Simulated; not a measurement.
# Pulling apart: 1-atom Al bridge, between Al (111) faces with pyramids

Aim: conductance and force as the electrodes are drawn apart.

Method: DFT PBE, plane waves, PAW; relaxation of a junction, electrodes held but for their tips, in the first sound run; inputs show where later runs differ.

## (1) The starting structure

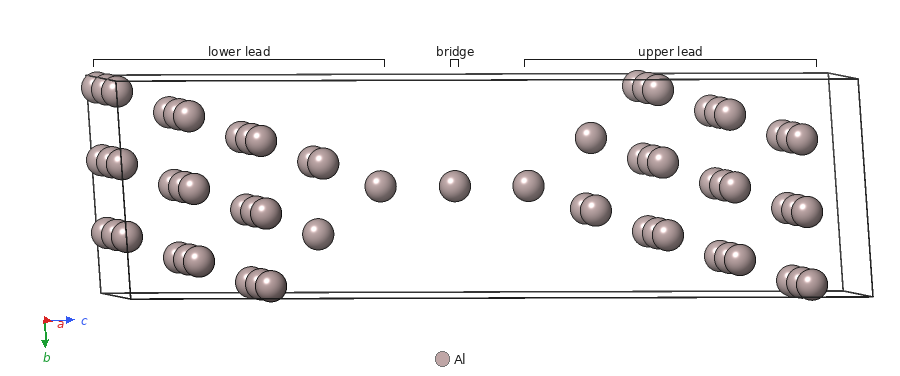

Start, viewed from the side, with the c axis across the page; aluminium light grey.

The cell holds 63 atoms: 63 Al. Its edges and angles: a = 8.570 Å, b = 8.570 Å, c = 25.808 Å, α = 90.0°, β = 90.0°, γ = 60.0°. Electrodes: Al (111) 3x3 face with a four-atom pyramid; the apex atoms were set 5.142 Å apart. Regions: lower lead, 31 atoms (31 Al); bridge, 1 atom (1 Al); upper lead, 31 atoms (31 Al). The structure is stacked along c, and the current runs across the ab planes.

## (2) Relaxation of the scattering region, displacement 0 Å

The bridge and the electrodes' tips relax, while 54 atoms stay at the lead's spacing, so that the ends still repeat as a lead.

input.yaml

```yaml
crystal:
  lattice:
    - [8.570134188, 0.0, 0.0]
    - [4.285067094, 7.4219539206, 0.0]
    - [0.0, 0.0, 25.8079869883]
  atoms:
    - { symbol: Al, position: [0.722222222, 0.722222222, 0.0] }
    - { symbol: Al, position: [0.722222222, 0.055555556, 0.0] }
    - { symbol: Al, position: [0.722222222, 0.388888889, 0.0] }
    - { symbol: Al, position: [0.055555556, 0.722222222, 0.0] }
    - { symbol: Al, position: [0.055555556, 0.055555556, 0.0] }
    - { symbol: Al, position: [0.055555556, 0.388888889, 0.0] }
    - { symbol: Al, position: [0.388888889, 0.722222222, 0.0] }
    - { symbol: Al, position: [0.388888889, 0.055555556, 0.0] }
    - { symbol: Al, position: [0.388888889, 0.388888889, 0.0] }
    - { symbol: Al, position: [0.833333333, 0.833333333, 0.090378807] }
    - { symbol: Al, position: [0.833333333, 0.166666667, 0.090378807] }
    - { symbol: Al, position: [0.833333333, 0.5, 0.090378807] }
    - { symbol: Al, position: [0.166666667, 0.833333333, 0.090378807] }
    - { symbol: Al, position: [0.166666667, 0.166666667, 0.090378807] }
    - { symbol: Al, position: [0.166666667, 0.5, 0.090378807] }
    - { symbol: Al, position: [0.5, 0.833333333, 0.090378807] }
    - { symbol: Al, position: [0.5, 0.166666667, 0.090378807] }
    - { symbol: Al, position: [0.5, 0.5, 0.090378807] }
    - { symbol: Al, position: [0.944444444, 0.944444444, 0.180757615] }
    - { symbol: Al, position: [0.944444444, 0.277777778, 0.180757615] }
    - { symbol: Al, position: [0.944444444, 0.611111111, 0.180757615] }
    - { symbol: Al, position: [0.277777778, 0.944444444, 0.180757615] }
    - { symbol: Al, position: [0.277777778, 0.277777778, 0.180757615] }
    - { symbol: Al, position: [0.277777778, 0.611111111, 0.180757615] }
    - { symbol: Al, position: [0.611111111, 0.944444444, 0.180757615] }
    - { symbol: Al, position: [0.611111111, 0.277777778, 0.180757615] }
    - { symbol: Al, position: [0.611111111, 0.611111111, 0.180757615] }
    - { symbol: Al, position: [0.388888889, 0.388888889, 0.271136422] }
    - { symbol: Al, position: [0.722222222, 0.388888889, 0.271136422] }
    - { symbol: Al, position: [0.388888889, 0.722222222, 0.271136422] }
    - { symbol: Al, position: [0.5, 0.5, 0.355188713] }
    - { symbol: Al, position: [0.511668429, 0.5, 0.454810596] }
    - { symbol: Al, position: [0.5, 0.5, 0.554432479] }
    - { symbol: Al, position: [0.611111111, 0.611111111, 0.63848477] }
    - { symbol: Al, position: [0.277777778, 0.611111111, 0.63848477] }
    - { symbol: Al, position: [0.611111111, 0.277777778, 0.63848477] }
    - { symbol: Al, position: [0.388888889, 0.388888889, 0.728863578] }
    - { symbol: Al, position: [0.388888889, 0.722222222, 0.728863578] }
    - { symbol: Al, position: [0.388888889, 0.055555556, 0.728863578] }
    - { symbol: Al, position: [0.722222222, 0.388888889, 0.728863578] }
    - { symbol: Al, position: [0.722222222, 0.722222222, 0.728863578] }
    - { symbol: Al, position: [0.722222222, 0.055555556, 0.728863578] }
    - { symbol: Al, position: [0.055555556, 0.388888889, 0.728863578] }
    - { symbol: Al, position: [0.055555556, 0.722222222, 0.728863578] }
    - { symbol: Al, position: [0.055555556, 0.055555556, 0.728863578] }
    - { symbol: Al, position: [0.5, 0.5, 0.819242385] }
    - { symbol: Al, position: [0.5, 0.833333333, 0.819242385] }
    - { symbol: Al, position: [0.5, 0.166666667, 0.819242385] }
    - { symbol: Al, position: [0.833333333, 0.5, 0.819242385] }
    - { symbol: Al, position: [0.833333333, 0.833333333, 0.819242385] }
    - { symbol: Al, position: [0.833333333, 0.166666667, 0.819242385] }
    - { symbol: Al, position: [0.166666667, 0.5, 0.819242385] }
    - { symbol: Al, position: [0.166666667, 0.833333333, 0.819242385] }
    - { symbol: Al, position: [0.166666667, 0.166666667, 0.819242385] }
    - { symbol: Al, position: [0.611111111, 0.611111111, 0.909621193] }
    - { symbol: Al, position: [0.611111111, 0.944444444, 0.909621193] }
    - { symbol: Al, position: [0.611111111, 0.277777778, 0.909621193] }
    - { symbol: Al, position: [0.944444444, 0.611111111, 0.909621193] }
    - { symbol: Al, position: [0.944444444, 0.944444444, 0.909621193] }
    - { symbol: Al, position: [0.944444444, 0.277777778, 0.909621193] }
    - { symbol: Al, position: [0.277777778, 0.611111111, 0.909621193] }
    - { symbol: Al, position: [0.277777778, 0.944444444, 0.909621193] }
    - { symbol: Al, position: [0.277777778, 0.277777778, 0.909621193] }
kpoints:
  mp_grid: { grid: [2, 2, 1] }
scf:
  occupations: { method: fermi_dirac, width: 0.1 }
hamiltonian:
  xc: pbe
relax:
  constraints:
    - { sites: [0, 1, 2, 3, 4, 5, 6, 7, 8, 9, 10, 11, 12, 13, 14, 15, 16, 17, 18, 19, 20, 21, 22, 23, 24, 25, 26, 36, 37, 38, 39, 40, 41, 42, 43, 44, 45, 46, 47, 48, 49, 50, 51, 52, 53, 54, 55, 56, 57, 58, 59, 60, 61, 62] }
  f_tol: 0.05
  max_steps: 45
```

Launch:

```sh
$ dft run input.yaml --threads 16 --pin off --max-ram 61440MiB --backend cuda --events-out ev --progress --plain --runs-dir out --max-vram 78GiB
```

Numbers of over 12 decimals in the logs are rounded to 6 here.

What it wrote:

```text
Engine: dft, aarch64-unknown-linux-gnu
Pseudopotentials: kind: paw
Pseudopotential: Al, paw, valence charge 3, recommended cutoff 420 eV (normal), Al.paw
Functional definition: PBE
  parameter kappa = 0.804
  parameter beta = 0.066725
  exchange = pbe_x(kappa = kappa, mu = beta*pi^2/3)
  correlation = pbe_c(beta = beta)
[...]
Crystal: 63 atoms, lattice volume = 1641.572 Å³
Basis set: ecut = 420 eV, 32181 PW (Γ), exchange–correlation on 120×120×360 points (8 copies of the dense FFT grid, shifted against one another)
Bands: 158, of which v1, the nominal top of the filled ones, is band 95 counted from 1 (94 counted from 0)
Symmetry: 2 space group operations
Space group: C2 (ITA 5), of the structure as read, at distance tolerance 1.2e-4 Å
k-points: 3 of 4
Non-local potential: Al, projectors of the file, l = 0: 2, l = 1: 2, l = 2: 1
PAW form: soft (Blöchl's): semilocal exchange-correlation on the pseudo side does not see the compensation charge
PAW one-centre angular grid: Al, 110 points (default); XC on 64 Gauss nodes
Initial density: superposition of atomic densities (neutral atoms: chi_scale 0, normalization atom), corrected by the library's trained network
Initial wavefunctions: pseudopotential atomic-orbital guess
[...]
Functional: x = pbe(κ = 0.804, μ = 0.219515), c = pbe(β = 0.066725)
SCF iter   1: F=—  HF=-33852.260178 eV  |F-HF|=—  |Δ(HF+E_count)|=         —  Δρ=2.79e-3  dr2=1.61e0  ethr=1.77e-3  ⟨swp⟩=9.7  Hψ=3002  notcnv=0  defer=10
preconditioner: auto → LDOS  [metal: Δε(μ)=0.069 eV  Ē_g=6.260 eV  σ=0.100 eV  W_gap=0.17  n_scr=200 (ndim 8)  ℏωp=12.6 eV  f_vac=0.208  D(μ)=31.65/eV (n_scr^D=188)  β→1.0]
SCF iter   2: F=—  HF=-33852.145237 eV  |F-HF|=—  |Δ(HF+E_count)|=   1.15e-1  Δρ=8.93e-4  dr2=4.69e-2  ethr=8.49e-4  ⟨swp⟩=2.7  Hψ=590  notcnv=0  defer=25
[...]
SCF iter   6: F=-33852.142025 eV  HF=-33852.142038 eV  |F-HF|=1.32e-5  |Δ(HF+E_count)|=   2.00e-5  Δρ=1.98e-5  dr2=2.53e-5  ethr=3.31e-8  ⟨swp⟩=3.3  Hψ=1707  notcnv=0
SCF 1 converged in 6 iterations: F = -33852.142025 eV  dr2 = 2.53e-5
  greatest PAW one-centre occupation: 0.529 electrons in one spin orbital (limit 2), on the Al atom at site 31 (counted from 0), in its partial waves of l = 0
relax step   1: F+E_penalty+E_count = -33852.14202460 eV  Δ(F+E_penalty+E_count) = +0.000e0 eV  max|allowed force component| = 7.457e-1 eV/Å  Δτ_max = 0.0000 Å  (6 SCF iters, dr2 threshold 6.25e-5 eV, accepted)
[...]
iter 1 solved again at ethr=9.31e-4 eV; its pass at ethr=3.10e-3 eV (dr2=1.76e0 eV) is discarded
SCF iter   1: F=—  HF=-33852.679615 eV  |F-HF|=—  |Δ(HF+E_count)|=         —  Δρ=3.85e-3  dr2=1.78e0  ethr=9.31e-4  ⟨swp⟩=1.0  Hψ=2072  notcnv=0  defer=24
preconditioner: auto → LDOS  [metal: Δε(μ)=0.100 eV  Ē_g=6.302 eV  σ=0.100 eV  W_gap=0.24  n_scr=200 (ndim 8)  ℏωp=12.6 eV  f_vac=0.218  D(μ)=31.00/eV (n_scr^D=188)  β→1.0]
SCF iter   2: F=—  HF=-33852.476188 eV  |F-HF|=—  |Δ(HF+E_count)|=   2.03e-1  Δρ=1.29e-3  dr2=8.02e-2  ethr=9.31e-4  ⟨swp⟩=2.3  Hψ=648  notcnv=0  defer=24
[...]
SCF iter   6: F=-33852.469702 eV  HF=-33852.469704 eV  |F-HF|=2.89e-6  |Δ(HF+E_count)|=   2.21e-6  Δρ=7.31e-6  dr2=4.47e-6  ethr=1.84e-8  ⟨swp⟩=4.3  Hψ=1332  notcnv=0
SCF 2 converged in 6 iterations: F = -33852.469702 eV  dr2 = 4.47e-6
  greatest PAW one-centre occupation: 0.546 electrons in one spin orbital (limit 2), on the Al atom at site 31 (counted from 0), in its partial waves of l = 0
relax step   2: F+E_penalty+E_count = -33852.46970154 eV  Δ(F+E_penalty+E_count) = -3.277e-1 eV  max|allowed force component| = 3.643e-1 eV/Å  Δτ_max = 0.1977 Å  (6 SCF iters, dr2 threshold 3.48e-5 eV, accepted)
[...]
SCF iter   1: F=—  HF=-33852.510313 eV  |F-HF|=—  |Δ(HF+E_count)|=         —  Δρ=1.34e-3  dr2=2.05e-1  ethr=1.16e-3  ⟨swp⟩=4.0  Hψ=1067  notcnv=0  defer=28
[...]
SCF iter   6: F=-33852.484048 eV  HF=-33852.484048 eV  |F-HF|=2.29e-7  |Δ(HF+E_count)|=   3.71e-6  Δρ=4.75e-6  dr2=1.03e-6  ethr=4.39e-9  ⟨swp⟩=5.0  Hψ=1516  notcnv=0
SCF 3 converged in 6 iterations: F = -33852.484048 eV  dr2 = 1.03e-6
[...]
relax step   3: F+E_penalty+E_count = -33852.48404800 eV  Δ(F+E_penalty+E_count) = -1.435e-2 eV  max|allowed force component| = 4.731e-1 eV/Å  Δτ_max = 0.1165 Å  (6 SCF iters, dr2 threshold 8.29e-6 eV, accepted)
[...]
relax step   4: F+E_penalty+E_count = -33852.52064575 eV  Δ(F+E_penalty+E_count) = -3.660e-2 eV  max|allowed force component| = 4.439e-2 eV/Å  Δτ_max = 0.0786 Å  (5 SCF iters, dr2 threshold 5.34e-5 eV, accepted)
[...]
SCF 5 converged in 4 iterations: F = -33852.520657 eV  dr2 = 3.71e-8
relax step   5: F+E_penalty+E_count = -33852.52065733 eV  Δ(F+E_penalty+E_count) = -1.159e-5 eV  max|allowed force component| = 4.224e-2 eV/Å  Δτ_max = 0.0000 Å  (4 SCF iters, accepted)
SCF converged after 4 iterations
[...]
- { symbol: Al, position: [0.722222, 0.388889, -2.1428570624275932e-10] }
    - { symbol: Al, position: [0.055556, 0.722222222, -2.1428570624275932e-10] }
    - { symbol: Al, position: [0.055556, 0.055556, -2.1428570624275932e-10] }
    - { symbol: Al, position: [0.055556, 0.388889, -2.1428570624275932e-10] }
    - { symbol: Al, position: [0.388888889, 0.722222222, -2.1428570624275932e-10] }
    - { symbol: Al, position: [0.388889, 0.055556, -2.1428570624275932e-10] }
    - { symbol: Al, position: [0.388888889, 0.388889, -2.1428570624275932e-10] }
    - { symbol: Al, position: [0.833333, 0.833333, 0.090379] }
    - { symbol: Al, position: [0.833333, 0.166666667, 0.090379] }
    - { symbol: Al, position: [0.833333, 0.5, 0.090379] }
    - { symbol: Al, position: [0.166667, 0.833333, 0.090379] }
    - { symbol: Al, position: [0.166667, 0.166666667, 0.090379] }
    - { symbol: Al, position: [0.166666667, 0.5, 0.090379] }
    - { symbol: Al, position: [0.5, 0.833333, 0.090379] }
    - { symbol: Al, position: [0.500000, 0.166666667, 0.090379] }
    - { symbol: Al, position: [0.5, 0.5, 0.090379] }
    - { symbol: Al, position: [0.9444444445, 0.944444, 0.180758] }
    - { symbol: Al, position: [0.944444, 0.277777778, 0.180758] }
    - { symbol: Al, position: [0.9444444445, 0.611111111, 0.180758] }
    - { symbol: Al, position: [0.277778, 0.944444, 0.180758] }
    - { symbol: Al, position: [0.277778, 0.277777778, 0.180758] }
    - { symbol: Al, position: [0.277778, 0.611111111, 0.180758] }
    - { symbol: Al, position: [0.611111, 0.944444, 0.180758] }
    - { symbol: Al, position: [0.611111111, 0.277777778, 0.180758] }
    - { symbol: Al, position: [0.611111111, 0.611111111, 0.180758] }
    - { symbol: Al, position: [0.388724, 0.388637, 0.265131] }
    - { symbol: Al, position: [0.722748, 0.388666, 0.265115] }
    - { symbol: Al, position: [0.388738, 0.722689, 0.265124] }
    - { symbol: Al, position: [0.500188, 0.499987, 0.346647] }
    - { symbol: Al, position: [0.503398, 0.5, 0.454811] }
    - { symbol: Al, position: [0.500175, 0.500013, 0.562974] }
    - { symbol: Al, position: [0.611413, 0.611334, 0.644506] }
    - { symbol: Al, position: [0.277361, 0.611363, 0.644490] }
    - { symbol: Al, position: [0.611427, 0.277311, 0.644497] }
    - { symbol: Al, position: [0.388888889, 0.388889, 0.728864] }
    - { symbol: Al, position: [0.388888889, 0.722222222, 0.728864] }
    - { symbol: Al, position: [0.388889, 0.055556, 0.728864] }
    - { symbol: Al, position: [0.722222, 0.388889, 0.728864] }
    - { symbol: Al, position: [0.722222, 0.722222222, 0.728864] }
    - { symbol: Al, position: [0.722222, 0.055556, 0.728864] }
[...]
- { symbol: Al, position: [0.166666667, 0.5, 0.819242] }
    - { symbol: Al, position: [0.166667, 0.833333, 0.819242] }
    - { symbol: Al, position: [0.166667, 0.166666667, 0.819242] }
    - { symbol: Al, position: [0.611111111, 0.611111111, 0.909621] }
    - { symbol: Al, position: [0.611111, 0.944444, 0.909621] }
    - { symbol: Al, position: [0.611111111, 0.277777778, 0.909621] }
    - { symbol: Al, position: [0.9444444445, 0.611111111, 0.909621] }
    - { symbol: Al, position: [0.9444444445, 0.944444, 0.909621] }
    - { symbol: Al, position: [0.944444, 0.277777778, 0.909621] }
    - { symbol: Al, position: [0.277778, 0.611111111, 0.909621] }
    - { symbol: Al, position: [0.277778, 0.944444, 0.909621] }
    - { symbol: Al, position: [0.277778, 0.277777778, 0.909621] }
```

Run time: 2.5 s. Hardware: 1 × NVIDIA GB200 with 16 threads of Arm Neoverse V2, shared host; peak memory 1.3 GiB.

The steps of the relaxation:

```
step  energy less that of the first step (eV)  largest force component (eV/Å)
   1                                   0.0000                          0.7457
   2                                  -0.3277                          0.3643
   3                                  -0.3420                          0.4731
   4                                  -0.3786                          0.0444
   5                                  -0.3786                          0.0422
```

The run keeps the 2 symmetry operations that it works with, so distortions that break them were not tested.

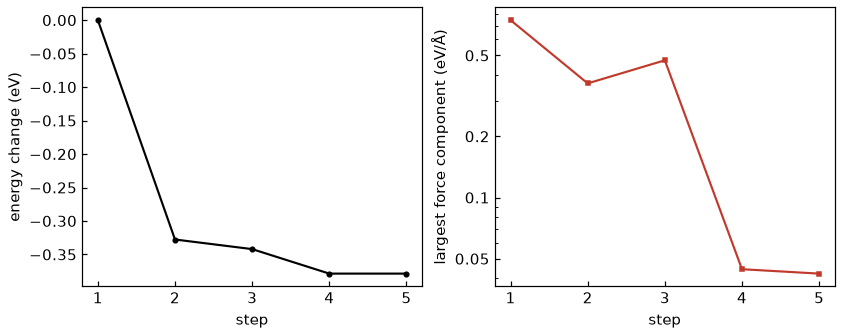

Energy and largest force along the relaxation.

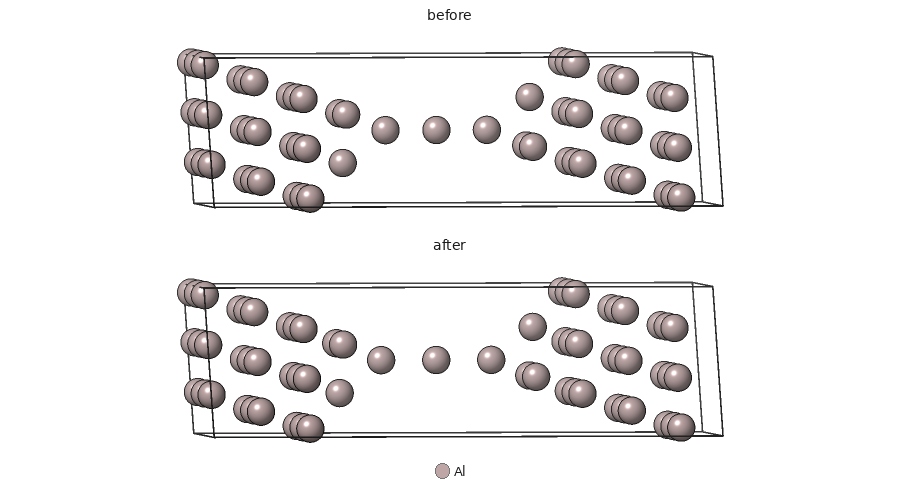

Before and after, at one scale.

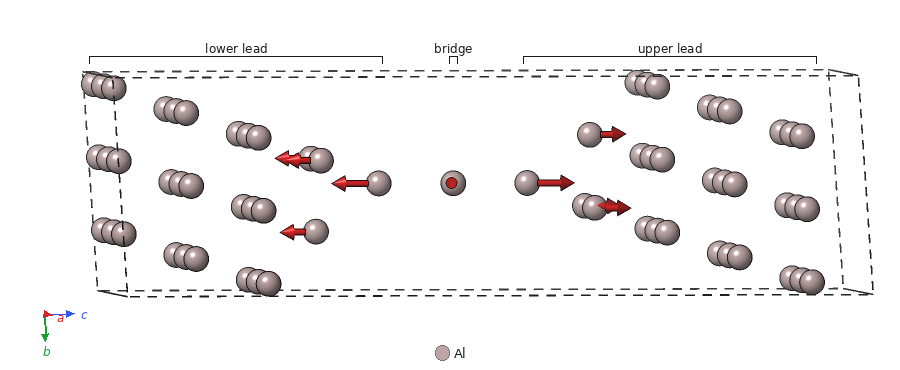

Displacements in the relaxation, exaggerated; the longest in the cell stands for 0.22 Å.

The atoms that moved most (Å):

```
atom      dx      dy      dz  length
Al33   0.002   0.000   0.220   0.220
Al31   0.002   0.000  -0.220   0.220
Al34   0.004   0.002   0.155   0.155
Al29   0.004  -0.002  -0.155   0.155
Al36   0.001  -0.003   0.155   0.155
Al30   0.001   0.003  -0.155   0.155
Al35  -0.002   0.002   0.155   0.155
Al28  -0.002  -0.002  -0.155   0.155
```

Numbers from this step:

```
energy at zero smearing : -33852.0137 eV
```

The largest force component on a free atom ends at 0.042 eV/Å, under the limit of 0.05. The apex atoms end 5.58 Å apart, and their nearest bridge atoms lie at 2.79 Å (Al–Al) and 2.79 Å (Al–Al).

(Continued in part 2 of 7.)

[Logs are printed without paths, hosts, clocks, repeated set-up lines and the standing remarks that a program may print on its own settings, such as how far it seeks lower states.]

[Hosts, paths, dates, database ids (printed as entryN), source tags and the programs' standing remarks are cut or masked in the printed files.]
